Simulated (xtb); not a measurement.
# C4H5O+ (SMILES COc1c[cH+]1) at GFN2-xTB

Aim: the vertical ionisation energy of C4H5O+ at GFN2-xTB, from 2 runs. 

Program for the calculation: xtb 6.7.1.

4 further runs of the same task are left out: 4 set aside as unsound or not needed.

## Step 1: Starting point

C4H5O+: 10 atoms, total charge +1, spin state singlet. SMILES: `COc1c[cH+]1`. The coordinates come from a GFN2-xTB relaxation. This is one conformer, not always the lowest.

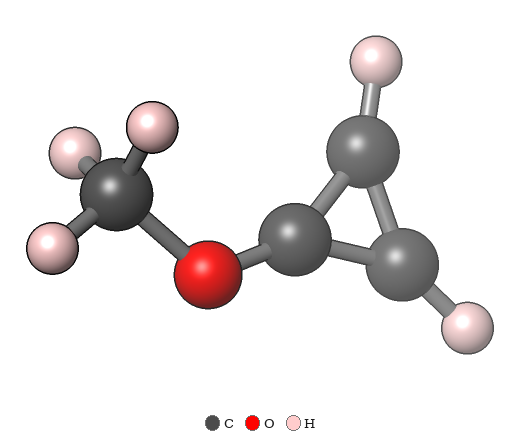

Viewed from a chosen angle; carbon dark grey, oxygen red, hydrogen pink.

## Step 2: Energy and forces at GFN2-xTB

File xtb.inp:

```
$chrg 1
$spin 0
$end
```

File coord:

```
$coord
      1.882601857136     -0.612479134252      2.645503190909  c
     -0.036150460764     -1.659387407295      1.010058613612  o
     -0.897846676332     -0.433465378467     -0.797048684845  c
     -2.545423295348     -0.289657220383     -2.869964859992  c
     -1.045736642845      1.725546718918     -2.349572079792  c
      3.590876479275     -0.185816769834      1.575861512587  h
      2.274058623852     -2.072046901130      4.041406084647  h
      1.188429862516      1.087064953191      3.580275115716  h
     -3.961262799702     -1.158288730828     -4.020902556195  h
     -0.449584742310      3.598529870080     -2.815597439386  h
$end
```

Launch:

```bash
$ xtb coord -I xtb.inp --json --grad --parallel 1 > run.log
```

Output:

```text
* xtb version 6.7.1
[...]
          :  # basis functions                  25          :
[...]
          :  # electrons                        26          :
[...]
          :  Hamiltonian                  GFN2-xTB          :
[...]
          :  net charge                          1          :
          :  unpaired electrons                  0          :
[...]
   *** convergence criteria satisfied after 10 iterations ***
[...]
         ::                     SUMMARY                     ::
         :::::::::::::::::::::::::::::::::::::::::::::::::::::
         :: total energy             -14.615498868296 Eh    ::
         :: gradient norm              0.000854296601 Eh/a0 ::
         :: HOMO-LUMO gap              4.349125176400 eV    ::
         ::.................................................::
         :: SCC energy               -14.841081115969 Eh    ::
         :: -> isotropic ES            0.113545831305 Eh    ::
         :: -> anisotropic ES         -0.012634747157 Eh    ::
         :: -> anisotropic XC          0.011937897573 Eh    ::
         :: -> dispersion             -0.003811720531 Eh    ::
         :: repulsion energy           0.225582247673 Eh    ::
         :: add. restraining           0.000000000000 Eh    ::
         :: total charge               1.000000000000 e     ::
         :::::::::::::::::::::::::::::::::::::::::::::::::::::
[...]
        13        2.0000           -0.6610078             -17.9869 (HOMO)
        14                         -0.5011804             -13.6378 (LUMO)
[...]
     #   Z          covCN         q      C6AA      α(0)
     1   6          3.653    -0.019    21.230     6.616
     2   8          1.701    -0.060    15.277     5.277
     3   6          2.849     0.258    22.665     7.803
     4   6          2.887     0.044    27.001     8.519
     5   6          2.887     0.029    27.342     8.573
     6   1          0.925     0.114     1.662     2.016
     7   1          0.925     0.141     1.452     1.885
     8   1          0.925     0.114     1.662     2.016
     9   1          0.927     0.191     1.143     1.672
    10   1          0.927     0.186     1.172     1.693
[...]
molecular dipole:
                 x           y           z       tot (Debye)
 q only:       -0.385       0.295      -0.648
   full:       -0.425       0.379      -0.749       2.391
molecular quadrupole (traceless):
[...]
          | TOTAL ENERGY              -14.615498868296 Eh   |
          | GRADIENT NORM               0.000854296601 Eh/α |
          | HOMO-LUMO GAP               4.349125176400 eV   |
           -------------------------------------------------
[...]
```

Standard error:

```text
normal termination of xtb
```

Wall time 0.03 s (1 thread of Arm Neoverse N1, shared host).

## Step 3: Doublet [C4H5O]2+, same level

File .CHRG:

```
2
```

File .UHF:

```
1
```

File mol.coord:

```
$coord
      1.882601857136     -0.612479134252      2.645503190909  c
     -0.036150460764     -1.659387407295      1.010058613612  o
     -0.897846676332     -0.433465378467     -0.797048684845  c
     -2.545423295348     -0.289657220383     -2.869964859992  c
     -1.045736642845      1.725546718918     -2.349572079792  c
      3.590876479275     -0.185816769834      1.575861512587  h
      2.274058623852     -2.072046901130      4.041406084647  h
      1.188429862516      1.087064953191      3.580275115716  h
     -3.961262799702     -1.158288730828     -4.020902556195  h
     -0.449584742310      3.598529870080     -2.815597439386  h
$end
```

Launch:

```bash
$ xtb mol.coord --json --grad --gfn 2 | tee run.log
```

Output:

```text
* xtb version 6.7.1
[...]
          :  # basis functions                  25          :
[...]
          :  # electrons                        25          :
[...]
          :  Hamiltonian                  GFN2-xTB          :
[...]
          :  net charge                          2          :
          :  unpaired electrons                  1          :
[...]
   *** convergence criteria satisfied after 15 iterations ***
[...]
         ::                     SUMMARY                     ::
         :::::::::::::::::::::::::::::::::::::::::::::::::::::
         :: total energy             -13.836733855389 Eh    ::
         :: gradient norm              0.075319312610 Eh/a0 ::
         :: HOMO-LUMO gap              4.645310303677 eV    ::
         ::.................................................::
         :: SCC energy               -14.062316103062 Eh    ::
         :: -> isotropic ES            0.431000991192 Eh    ::
         :: -> anisotropic ES         -0.032341584346 Eh    ::
         :: -> anisotropic XC          0.014047098306 Eh    ::
         :: -> dispersion             -0.003213877024 Eh    ::
         :: repulsion energy           0.225582247673 Eh    ::
         :: add. restraining           0.000000000000 Eh    ::
         :: total charge               2.000000000000 e     ::
         :::::::::::::::::::::::::::::::::::::::::::::::::::::
[...]
        13        1.3043           -0.8969770             -24.4080 (HOMO)
        14                         -0.7262650             -19.7627 (LUMO)
[...]
     #   Z          covCN         q      C6AA      α(0)
     1   6          3.653    -0.014    21.135     6.601
     2   8          1.701     0.088    13.405     4.943
     3   6          2.849     0.303    21.865     7.664
     4   6          2.887     0.116    25.438     8.269
     5   6          2.887     0.098    25.825     8.332
     6   1          0.925     0.265     0.821     1.417
     7   1          0.925     0.288     0.744     1.349
     8   1          0.925     0.265     0.821     1.417
     9   1          0.927     0.301     0.706     1.314
    10   1          0.927     0.289     0.741     1.346
[...]
molecular dipole:
                 x           y           z       tot (Debye)
 q only:       -0.098       0.202      -0.245
   full:       -0.164       0.199      -0.322       1.048
molecular quadrupole (traceless):
[...]
          | TOTAL ENERGY              -13.836733855389 Eh   |
          | GRADIENT NORM               0.075319312610 Eh/α |
          | HOMO-LUMO GAP               4.645310303677 eV   |
           -------------------------------------------------
[...]
```

Standard error:

```text
normal termination of xtb
```

Run time: 0.034 s. Hardware: 1 thread of Arm Neoverse N1, shared host.

## Step 4: Results

At GFN2-xTB:

```
                                            quantity          value
                        singlet C4H5O+: total energy   -14.61550 Eh
                         singlet C4H5O+: HOMO energy      -17.99 eV
                         singlet C4H5O+: LUMO energy      -13.64 eV
                       singlet C4H5O+: HOMO–LUMO gap        4.35 eV
                   singlet C4H5O+: dispersion energy  -10.01 kJ/mol
            singlet C4H5O+: largest force on an atom     0.028 eV/Å
      singlet C4H5O+: mean polarisability (D4 model)     46.1 bohr³
                     doublet [C4H5O]2+: total energy   -13.83673 Eh
      doublet [C4H5O]2+: HOMO energy (partly filled)      -24.41 eV
                      doublet [C4H5O]2+: LUMO energy      -19.76 eV
                doublet [C4H5O]2+: dispersion energy   -8.44 kJ/mol
         doublet [C4H5O]2+: largest force on an atom     2.413 eV/Å
   doublet [C4H5O]2+: mean polarisability (D4 model)     42.7 bohr³
vertical ionisation energy (to the doublet dication)      21.191 eV
```

What this shows: The vertical ionisation energy comes to 21.19 eV (2045 kJ/mol). No empirical shift is applied, and without it xTB methods put this difference several eV too high.
